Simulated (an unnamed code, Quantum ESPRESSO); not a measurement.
# honeycomb SiC, 1 layer: response to a perpendicular field, part 4 of 5

How does honeycomb SiC, 1 layer respond to a gate-like field without added charge?

Quantum ESPRESSO 7.5; plane-wave DFT, RPBE, GBRV ultrasoft pseudopotentials made under PBE; geometry and cross-check by the unnamed code with PAW datasets.

So far. Step 6 (Self-consistent run: field 0.1 V/Å): The dipole goes from 0.0000 to 0.0125 e Å, 0.1253 e Å per V/Å. Step 7 (Electrostatic potential): The slope in the vacuum is 0.100 eV/Å for an applied 0.10 V/Å, as it should be.

### Step 8. Ground state: field 0.2 V/Å

File f2.in:

```
&control
  prefix = 'f2'
  outdir = './out'
  pseudo_dir = './pseudo'
  calculation = 'scf'
  tprnfor = .true.
  tefield = .true.
  dipfield = .true.
/
&system
  ibrav = 0
  nat = 2
  ntyp = 2
  ecutwfc = 40
  ecutrho = 200
  input_dft = 'rpbe'
  occupations = 'smearing'
  smearing = 'fd'
  degauss = 0.004
  edir = 3
  emaxpos = 0.97
  eopreg = 0.04
  eamp = 0.00388938
/
&electrons
  conv_thr = 1e-09
  mixing_beta = 0.4
  electron_maxstep = 120
  mixing_mode = 'plain'
  startingpot = 'file'
/
ATOMIC_SPECIES
  C   12.0110  c_pbe_v1.2.uspp.F.UPF
  Si  28.0850  si_pbe_v1.uspp.F.UPF
CELL_PARAMETERS angstrom
  3.09662585152473 0.00000000000000 0.00000000000000
  -1.54831292576236 2.68175665343603 -0.00000000000000
  0.00000000000000 -0.00000000000000 17.00000000000000
ATOMIC_POSITIONS crystal
  C   0.666666666667 0.333333333333 0.499999292395
  Si  0.333333333333 0.666666666667 0.500000707605
K_POINTS automatic
  12 12 1 0 0 0
```

The run is started by

```console
> cp -r out/f0.save out/f2.save
> OMP_NUM_THREADS=1 mpirun -n 2 pw.x -nk 2 -in f2.in > f2.out
```

Output:

```text
[banner, memory and clock lines left out]
Program PWSCF v.7.5 starts
[...]
number of electrons       =         8.00
     number of Kohn-Sham states=            8
     kinetic-energy cutoff     =      40.0000  Ry
     charge density cutoff     =     200.0000  Ry
[...]
number of k points=    74  Fermi-Dirac smearing, width (Ry)=  0.0040
[...]
Dense  grid:    45535 G-vectors     FFT dimensions: (  27,  27, 150)
[...]
The initial density is read from file :
[...]
negative rho (up, down):  4.954E-04 0.000E+00
[...]
Starting wfcs are    8 randomized atomic wfcs
[...]
negative rho (up, down):  4.947E-04 0.000E+00
[...]
estimated scf accuracy    <       0.00187922 Ry
[...]
negative rho (up, down):  4.951E-04 0.000E+00
[...]
estimated scf accuracy    <       0.00049250 Ry
[...]
negative rho (up, down):  4.952E-04 0.000E+00
[...]
estimated scf accuracy    <       0.00000236 Ry
[...]
negative rho (up, down):  4.951E-04 0.000E+00
[...]
estimated scf accuracy    <       0.00000115 Ry
[...]
negative rho (up, down):  4.950E-04 0.000E+00
[...]
estimated scf accuracy    <       0.00000003 Ry
[...]
negative rho (up, down):  4.950E-04 0.000E+00
[...]
estimated scf accuracy    <          2.2E-09 Ry
[...]
negative rho (up, down):  4.950E-04 0.000E+00
[...]
estimated scf accuracy    <          1.6E-09 Ry
[...]
negative rho (up, down):  4.949E-04 0.000E+00
[...]
Computed dipole along edir(3) :
        Dipole                0.0474 Ry au,          0.1204 Debye
        Dipole field          0.0006 Ry au,
        E field amplitude [Ha a.u.]:  3.8894E-03
        Potential amp.        0.2014 Ry
        Total length         30.8403 bohr
[...]
the Fermi energy is    -1.4847 ev
!    total energy              =     -21.06687033 Ry
     estimated scf accuracy    <          1.2E-11 Ry
     smearing contrib. (-TS)   =      -0.00000000 Ry
     internal energy E=F+TS    =     -21.06687033 Ry
[...]
one-electron contribution =    -111.41578427 Ry
     hartree contribution      =      57.20756037 Ry
     xc contribution           =      -7.98632830 Ry
     ewald contribution        =      41.12802063 Ry
     electric field correction =      -0.00033876 Ry
     convergence has been achieved in   8 iterations
     negative rho (up, down):  4.949E-04 0.000E+00
[...]
Total force =     0.002588     Total SCF correction =     0.000006
[...]
```

Hardware: 2 MPI ranks of AMD EPYC 7R13 (Zen 3), shared host.

Read from the output:

* free energy: -286.6294 eV
* Fermi energy: -1.485 eV
* dipole along the normal: 0.02507 e·Å
* valence top, on the run's zero: -2.791 eV
* conduction bottom, on the run's zero: -0.2079 eV

The dipole goes from 0.0000 to 0.0251 e Å, 0.1253 e Å per V/Å.

### Step 9. Electrostatic potential

File f2.pot.in:

```
&inputpp
  prefix = 'f2'
  outdir = './out'
  filplot = 'f2.pot.dat'
  plot_num = 11
/
```

The run is started by

```console
> OMP_NUM_THREADS=1 mpirun -n 2 pp.x -in f2.pot.in > f2.pot.out
```

Hardware: 2 MPI ranks.

Numbers from this step:

| Quantity | Value |
| --- | --- |
| slope of the potential above | 0.2000 eV/Å |
| upper vacuum line continued to the top atoms, over the valence top | 4.676 eV |
| slope of the potential below | 0.2000 eV/Å |
| lower vacuum line continued to the bottom atoms, over the valence top | 5.222 eV |

The slope in the vacuum is 0.200 eV/Å for an applied 0.20 V/Å, as it should be.

### Step 10. Band structure: field 0.2 V/Å

File f2.bands.in:

```
&control
  prefix = 'f2.bands'
  outdir = './out'
  pseudo_dir = './pseudo'
  calculation = 'bands'
  tefield = .true.
  dipfield = .true.
/
&system
  ibrav = 0
  nat = 2
  ntyp = 2
  ecutwfc = 40
  ecutrho = 200
  input_dft = 'rpbe'
  occupations = 'smearing'
  smearing = 'fd'
  degauss = 0.004
  edir = 3
  emaxpos = 0.97
  eopreg = 0.04
  eamp = 0.00388938
  nbnd = 10
/
&electrons
  conv_thr = 1e-07
  mixing_beta = 0.4
  electron_maxstep = 120
  mixing_mode = 'local-TF'
/
ATOMIC_SPECIES
  C   12.0110  c_pbe_v1.2.uspp.F.UPF
  Si  28.0850  si_pbe_v1.uspp.F.UPF
CELL_PARAMETERS angstrom
  3.09662585152473 0.00000000000000 0.00000000000000
  -1.54831292576236 2.68175665343603 -0.00000000000000
  0.00000000000000 -0.00000000000000 17.00000000000000
ATOMIC_POSITIONS crystal
  C   0.666666666667 0.333333333333 0.499999292395
  Si  0.333333333333 0.666666666667 0.500000707605
K_POINTS crystal_b
4
  0.0000000000 0.0000000000 0.0000000000 14
  0.5000000000 0.0000000000 0.0000000000 14
  0.3333333333 0.3333333333 0.0000000000 14
  0.0000000000 0.0000000000 0.0000000000 1
```

The run is started by

```console
> cp -r out/f2.save out/f2.bands.save
> cp out/f2.xml out/f2.bands.xml
> OMP_NUM_THREADS=1 mpirun -n 2 pw.x -nk 2 -in f2.bands.in > f2.bands.out
```

Output:

```text
[banner, memory and clock lines left out]
Program PWSCF v.7.5 starts
[citation notice left out]

[...]
bravais-lattice index     =            0
     lattice parameter (alat)  =       5.8518  a.u.
     unit-cell volume          =     952.6944 (a.u.)^3
     number of atoms/cell      =            2
     number of atomic types    =            2
     number of electrons       =         8.00
     number of Kohn-Sham states=           10
     kinetic-energy cutoff     =      40.0000  Ry
     charge density cutoff     =     200.0000  Ry
     Exchange-correlation= RPBE
                           (   1   4  44   4   0   0   0)

[...]
PseudoPot. # 1 for C  read from file:
     ./pseudo/c_pbe_v1.2.uspp.F.UPF
     Pseudo is Ultrasoft + core correction, Zval =  4.0
     Generated by new atomic code, or converted to UPF format
     Using radial grid of  721 points,  4 beta functions with:
                l(1) =   0
                l(2) =   0
                l(3) =   1
                l(4) =   1
     Q(r) pseudized with  8 coefficients,  rinner =    1.100   1.100   1.100

     PseudoPot. # 2 for Si read from file:
     ./pseudo/si_pbe_v1.uspp.F.UPF
     Pseudo is Ultrasoft + core correction, Zval =  4.0
     Generated by new atomic code, or converted to UPF format
     Using radial grid of  899 points,  6 beta functions with:
                l(1) =   0
                l(2) =   0
                l(3) =   1
                l(4) =   1
                l(5) =   2
                l(6) =   2
     Q(r) pseudized with  8 coefficients,  rinner =    0.900   0.900   0.900
                                                       0.900   0.900

     atomic species   valence    mass     pseudopotential
     C                 4.00    12.01100     C ( 1.00)
     Si                4.00    28.08500     Si( 1.00)

     No symmetry found

[...]
number of k points=    43  Fermi-Dirac smearing, width (Ry)=  0.0040
[...]
Dense  grid:    45535 G-vectors     FFT dimensions: (  27,  27, 150)

     Smooth grid:    32583 G-vectors     FFT dimensions: (  24,  24, 135)

     The potential is recalculated from file :
     ./out/f2.bands.save/charge-density

     negative rho (up, down):  4.949E-04 0.000E+00

     Adding external electric field

     Computed dipole along edir(3) :
        Dipole                0.0474 Ry au,          0.1204 Debye
        Dipole field          0.0006 Ry au,

        E field amplitude [Ha a.u.]:  3.8894E-03
        Potential amp.        0.2014 Ry
        Total length         30.8403 bohr

     Starting wfcs are    8 randomized atomic wfcs +    2 random wfcs

     Band Structure Calculation
     Davidson diagonalization with overlap

     ethr =  1.25E-09,  avg # of iterations = 48.9

     End of band structure calculation

          k = 0.0000 0.0000 0.0000 (  4031 PWs)   bands (ev):

   -16.4591  -6.5220  -4.1294  -4.1294   0.2256   1.2442   1.9986   3.0687
     3.6725   4.7292

          k = 0.0357 0.0206 0.0000 (  4027 PWs)   bands (ev):

   -16.4381  -6.5001  -4.2265  -4.1554   0.2609   1.2729   2.0230   3.1057
     3.6935   4.6711

[...]
```

Band numbers count within the set of bands kept for display. Electronic bands along the path, in eV, zero at the highest filled level of the SCF mesh; v1 is the highest filled band, c1 the lowest empty one:

| point | v3 | v2 | v1 | c1 | c2 | c3 | c4 |
| --- | --- | --- | --- | --- | --- | --- | --- |
| Γ | -3.73 | -1.34 | -1.34 | 3.02 | 4.04 | 4.79 | 5.86 |
| M | -7.86 | -2.86 | -0.69 | 2.59 | 3.90 | 8.00 | 8.74 |
| K | -7.26 | -5.63 | 0.00 | 2.58 | 7.03 | 7.26 | 8.89 |
| Γ | -3.73 | -1.34 | -1.34 | 3.02 | 4.04 | 4.79 | 5.86 |

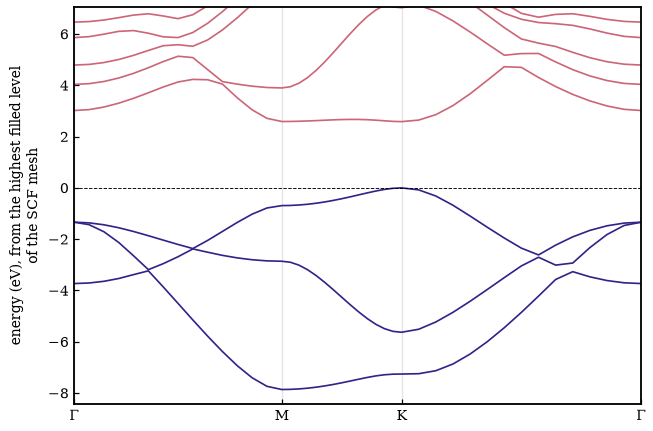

Electronic bands along the path; lines of filled and empty bands in two colours.

Upper empty bands that drop with the field can be states of the vacuum, held by the sawtooth; they depend on the cell's width.

Along this path the valence top lies at K and the conduction bottom at K.

### Step 11. SCF with pw.x: field 0.4 V/Å

f3.in is the input of step 8 with these lines changed:

```diff
@@ -1,3 +1,3 @@
 &control
-  prefix = 'f2'
+  prefix = 'f3'
   outdir = './out'
@@ -22,3 +22,3 @@
   eopreg = 0.04
-  eamp = 0.00388938
+  eamp = 0.00777876
 /
```

The run is started by

```console
> cp -r out/f0.save out/f3.save
> OMP_NUM_THREADS=1 mpirun -n 2 pw.x -nk 2 -in f3.in > f3.out
```

Output:

```text
[banner, memory and clock lines left out]
Program PWSCF v.7.5 starts
[...]
number of electrons       =         8.00
     number of Kohn-Sham states=            8
     kinetic-energy cutoff     =      40.0000  Ry
     charge density cutoff     =     200.0000  Ry
[...]
number of k points=    74  Fermi-Dirac smearing, width (Ry)=  0.0040
[...]
Dense  grid:    45535 G-vectors     FFT dimensions: (  27,  27, 150)
[...]
The initial density is read from file :
[...]
negative rho (up, down):  4.954E-04 0.000E+00
[...]
Starting wfcs are    8 randomized atomic wfcs
[...]
negative rho (up, down):  4.907E-04 0.000E+00
[...]
estimated scf accuracy    <       0.00757455 Ry
[...]
negative rho (up, down):  4.920E-04 0.000E+00
[...]
estimated scf accuracy    <       0.00201005 Ry
[...]
negative rho (up, down):  4.925E-04 0.000E+00
[...]
estimated scf accuracy    <       0.00001015 Ry
[...]
negative rho (up, down):  4.926E-04 0.000E+00
[...]
estimated scf accuracy    <       0.00000572 Ry
[...]
negative rho (up, down):  4.930E-04 0.000E+00
[...]
estimated scf accuracy    <       0.00000033 Ry
[...]
negative rho (up, down):  4.931E-04 0.000E+00
[...]
estimated scf accuracy    <       0.00000008 Ry
[...]
negative rho (up, down):  4.932E-04 0.000E+00
[...]
estimated scf accuracy    <       0.00000003 Ry
[...]
negative rho (up, down):  4.931E-04 0.000E+00
[...]
Computed dipole along edir(3) :
        Dipole                0.0948 Ry au,          0.2410 Debye
        Dipole field          0.0013 Ry au,
        E field amplitude [Ha a.u.]:  7.7788E-03
        Potential amp.        0.4026 Ry
        Total length         30.8403 bohr
[...]
the Fermi energy is    -1.4643 ev
!    total energy              =     -21.06742304 Ry
     estimated scf accuracy    <          7.7E-10 Ry
     smearing contrib. (-TS)   =      -0.00000000 Ry
     internal energy E=F+TS    =     -21.06742304 Ry
[...]
one-electron contribution =    -111.41244549 Ry
     hartree contribution      =      57.20447320 Ry
     xc contribution           =      -7.98611465 Ry
     ewald contribution        =      41.12802063 Ry
     electric field correction =      -0.00135674 Ry
     convergence has been achieved in   8 iterations
     negative rho (up, down):  4.931E-04 0.000E+00
[...]
Total force =     0.005184     Total SCF correction =     0.000074
[...]
```

Numbers from this step:

| Item | Value |
| --- | --- |
| free energy | -286.6369 eV |
| Fermi energy | -1.464 eV |
| dipole along the normal | 0.05017 e·Å |
| valence top, on the run's zero | -2.768 eV |
| conduction bottom, on the run's zero | -0.1857 eV |
| gap by band count | 2.582 eV |

The dipole goes from 0.0000 to 0.0502 e Å, 0.1254 e Å per V/Å.

### Step 12. Electrostatic potential

File f3.pot.in:

```
&inputpp
  prefix = 'f3'
  outdir = './out'
  filplot = 'f3.pot.dat'
  plot_num = 11
/
```

The run is started by

```console
> OMP_NUM_THREADS=1 mpirun -n 2 pp.x -in f3.pot.in > f3.pot.out
```

This step gave:

- slope of the potential above: 0.4000 eV/Å
- upper vacuum line continued to the top atoms, over the valence top: 4.409 eV
- slope of the potential below: 0.3999 eV/Å
- lower vacuum line continued to the bottom atoms, over the valence top: 5.502 eV

The slope in the vacuum is 0.400 eV/Å for an applied 0.40 V/Å, as it should be.

Each curve counts from the valence top of its own run.

The runs together. Table of potential energy by z:

| z (Å) | potential at 0 V/Å (eV) | potential at 0.1 V/Å (eV) | potential at 0.2 V/Å (eV) | potential at 0.4 V/Å (eV) |
| --- | --- | --- | --- | --- |
| 0 | 4.95 | 4.59 | 4.24 | 3.53 |
| 2 | 4.95 | 4.43 | 3.92 | 2.90 |
| 4 | 4.95 | 4.63 | 4.32 | 3.70 |
| 6 | 4.90 | 4.79 | 4.67 | 4.45 |
| 8 | -8.78 | -8.78 | -8.78 | -8.79 |
| 10 | 4.13 | 4.16 | 4.20 | 4.26 |
| 12 | 4.94 | 5.16 | 5.37 | 5.81 |
| 14 | 4.95 | 5.36 | 5.78 | 6.61 |
| 16 | 4.95 | 5.56 | 6.18 | 7.41 |

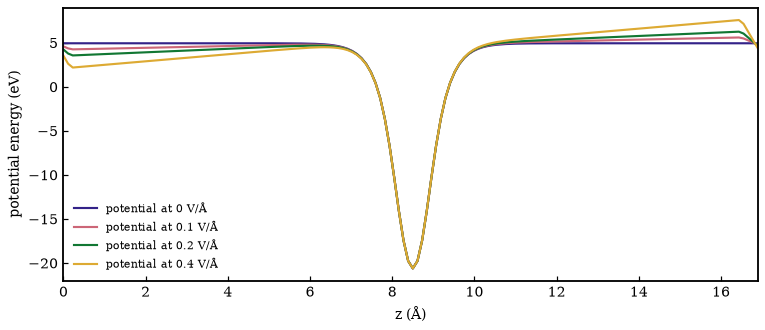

Potential energy, plotted against z.

### Step 13. Bands along a path: field 0.4 V/Å

f3.bands.in is the input of step 10 with these lines changed:

```diff
@@ -1,3 +1,3 @@
 &control
-  prefix = 'f2.bands'
+  prefix = 'f3.bands'
   outdir = './out'
@@ -21,3 +21,3 @@
   eopreg = 0.04
-  eamp = 0.00388938
+  eamp = 0.00777876
   nbnd = 10
```

The run is started by

```console
> cp -r out/f3.save out/f3.bands.save
> cp out/f3.xml out/f3.bands.xml
> OMP_NUM_THREADS=1 mpirun -n 2 pw.x -nk 2 -in f3.bands.in > f3.bands.out
```

Output:

```text
[banner, memory and clock lines left out]
Program PWSCF v.7.5 starts
[citation notice left out]

[...]
bravais-lattice index     =            0
     lattice parameter (alat)  =       5.8518  a.u.
     unit-cell volume          =     952.6944 (a.u.)^3
     number of atoms/cell      =            2
     number of atomic types    =            2
     number of electrons       =         8.00
     number of Kohn-Sham states=           10
     kinetic-energy cutoff     =      40.0000  Ry
     charge density cutoff     =     200.0000  Ry
     Exchange-correlation= RPBE
                           (   1   4  44   4   0   0   0)

[...]
PseudoPot. # 1 for C  read from file:
     ./pseudo/c_pbe_v1.2.uspp.F.UPF
     Pseudo is Ultrasoft + core correction, Zval =  4.0
     Generated by new atomic code, or converted to UPF format
     Using radial grid of  721 points,  4 beta functions with:
                l(1) =   0
                l(2) =   0
                l(3) =   1
                l(4) =   1
     Q(r) pseudized with  8 coefficients,  rinner =    1.100   1.100   1.100

     PseudoPot. # 2 for Si read from file:
     ./pseudo/si_pbe_v1.uspp.F.UPF
     Pseudo is Ultrasoft + core correction, Zval =  4.0
     Generated by new atomic code, or converted to UPF format
     Using radial grid of  899 points,  6 beta functions with:
                l(1) =   0
                l(2) =   0
                l(3) =   1
                l(4) =   1
                l(5) =   2
                l(6) =   2
     Q(r) pseudized with  8 coefficients,  rinner =    0.900   0.900   0.900
                                                       0.900   0.900

     atomic species   valence    mass     pseudopotential
     C                 4.00    12.01100     C ( 1.00)
     Si                4.00    28.08500     Si( 1.00)

     No symmetry found

[...]
number of k points=    43  Fermi-Dirac smearing, width (Ry)=  0.0040
[...]
Dense  grid:    45535 G-vectors     FFT dimensions: (  27,  27, 150)

     Smooth grid:    32583 G-vectors     FFT dimensions: (  24,  24, 135)

     The potential is recalculated from file :
     ./out/f3.bands.save/charge-density

     negative rho (up, down):  4.931E-04 0.000E+00

     Adding external electric field

     Computed dipole along edir(3) :
        Dipole                0.0948 Ry au,          0.2410 Debye
        Dipole field          0.0013 Ry au,

        E field amplitude [Ha a.u.]:  7.7788E-03
        Potential amp.        0.4026 Ry
        Total length         30.8403 bohr

     Starting wfcs are    8 randomized atomic wfcs +    2 random wfcs

     Band Structure Calculation
     Davidson diagonalization with overlap

     ethr =  1.25E-09,  avg # of iterations = 49.0

     End of band structure calculation

          k = 0.0000 0.0000 0.0000 (  4031 PWs)   bands (ev):

   -16.4364  -6.4998  -4.1069  -4.1069   0.0266   0.6254   1.8760   3.1604
     3.7995   4.7520

          k = 0.0357 0.0206 0.0000 (  4027 PWs)   bands (ev):

   -16.4155  -6.4778  -4.2040  -4.1329   0.0578   0.6573   1.9036   3.1910
     3.8262   4.6992

[...]
```

Read from the output:

- gap by band count: 2.583 eV

Band numbers count within the set of bands kept for display. The electronic bands at the labelled points (eV, zero at the highest filled level of the SCF mesh; v1 is the highest filled band, c1 the lowest empty one):

| point | v3 | v2 | v1 | c1 | c2 | c3 | c4 |
| --- | --- | --- | --- | --- | --- | --- | --- |
| Γ | -3.73 | -1.34 | -1.34 | 2.79 | 3.39 | 4.64 | 5.93 |
| M | -7.86 | -2.86 | -0.69 | 2.59 | 3.90 | 7.88 | 8.18 |
| K | -7.26 | -5.63 | 0.00 | 2.58 | 7.02 | 7.26 | 8.89 |
| Γ | -3.73 | -1.34 | -1.34 | 2.79 | 3.39 | 4.64 | 5.93 |

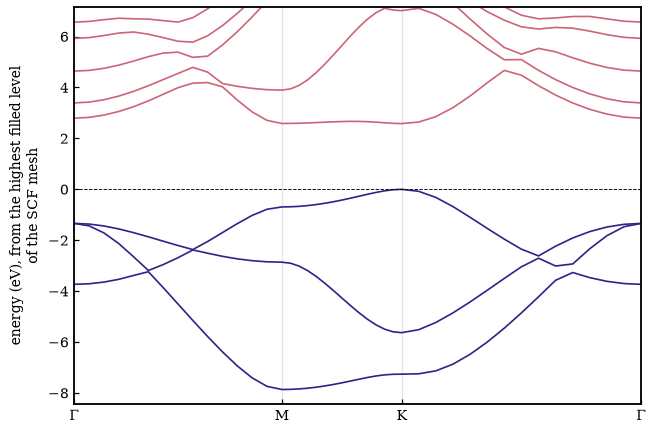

Electronic bands along the path; lines of filled and empty bands in two colours.

Upper empty bands that drop with the field can be states of the vacuum, held by the sawtooth; they depend on the cell's width.

Along this path the valence top lies at K and the conduction bottom at K.

### Step 14. Valence density

The density shows how far the electrons spill into the vacuum.

File f0.rho.in:

```
&inputpp
  prefix = 'f0'
  outdir = './out'
  filplot = 'f0.rho.dat'
  plot_num = 0
/
```

The run is started by

```console
> OMP_NUM_THREADS=1 mpirun -n 2 pp.x -in f0.rho.in > f0.rho.out
```

Output:

```text
[banner, memory and clock lines left out]
Program POST-PROC v.7.5 starts

          URL

     ./out/f0.save/

     IMPORTANT: XC functional enforced from input :
     Exchange-correlation= RPBE
                           (   1   4  44   4   0   0   0)
     Any further DFT definition will be discarded
     Please, verify this is what you really want

     negative rho (up, down):  4.954E-04 0.000E+00

     Adding external electric field

     Computed dipole along edir(3) :
        Dipole                0.0000 Ry au,          0.0000 Debye
        Dipole field          0.0000 Ry au,

        Potential amp.       -0.0000 Ry
        Total length         30.8403 bohr

     Calling punch_plot, plot_num =   0
     Writing data to file  f0.rho.dat
     Message from routine chdens:
     namelist plot not found or invalid, exiting

Note: The following floating-point exceptions are signalling: IEEE_UNDERFLOW_FLAG IEEE_DENORMAL
Note: The following floating-point exceptions are signalling: IEEE_UNDERFLOW_FLAG IEEE_DENORMAL
```

Read from the output:

* electrons by integration: 8.000 e

Mean over planes. The valence density, planar mean by z:

| z (Å) | valence density, planar mean (e/Å³) |
| --- | --- |
| 4 | 5.9e-6 |
| 5 | 1.1e-4 |
| 6 | 0.00208 |
| 7 | 0.0384 |
| 8 | 0.435 |
| 9 | 0.435 |
| 10 | 0.0384 |
| 11 | 0.00208 |
| 12 | 1.1e-4 |
| 13 | 5.9e-6 |

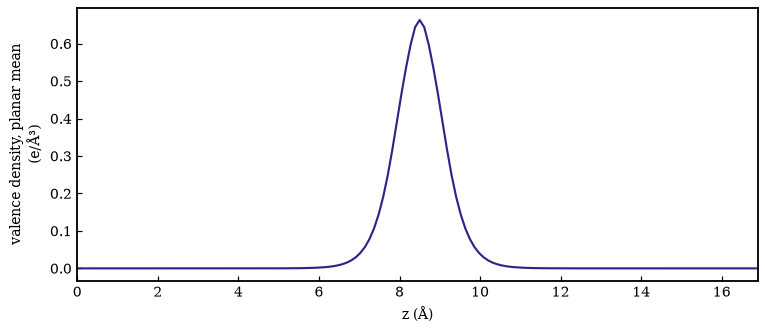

Valence density, planar mean against z.

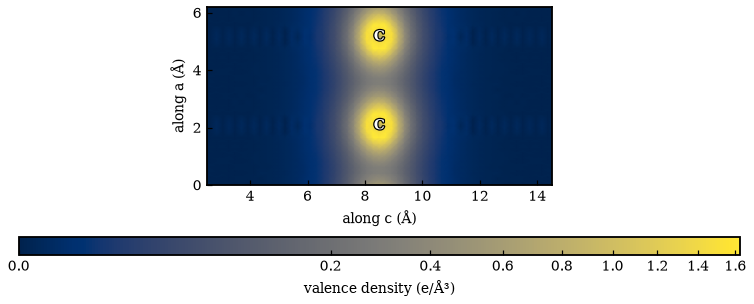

Valence density in the ca plane at fractional y = 0.333, with atoms of C within 0.2 Å of it. It is the smooth field of the valence electrons, not physical close to the nuclei. The colour scale is stretched toward low values. The far vacuum is left out of the map.

The density integrates to 8.000 electrons, as the 8 of the input ask.

### Step 15. Density by pp.x

File f2.rho.in:

```
&inputpp
  prefix = 'f2'
  outdir = './out'
  filplot = 'f2.rho.dat'
  plot_num = 0
/
```

The run is started by

```console
> OMP_NUM_THREADS=1 mpirun -n 2 pp.x -in f2.rho.in > f2.rho.out
```

[end of part 4 of 5]

[Logs are printed without paths, hosts, clocks, repeated set-up lines and the standing remarks that a program may print on its own settings, such as how far it seeks lower states.]

[Hosts, paths, dates, database ids (printed as entryN), source tags and the programs' standing remarks are cut or masked in the printed files.]

[Maps of the electrostatic potential energy from the unnamed code leave out the sawtooth potential of an applied field or a dipole correction, so their vacuum need not be flat; planar profiles and work functions include it.]
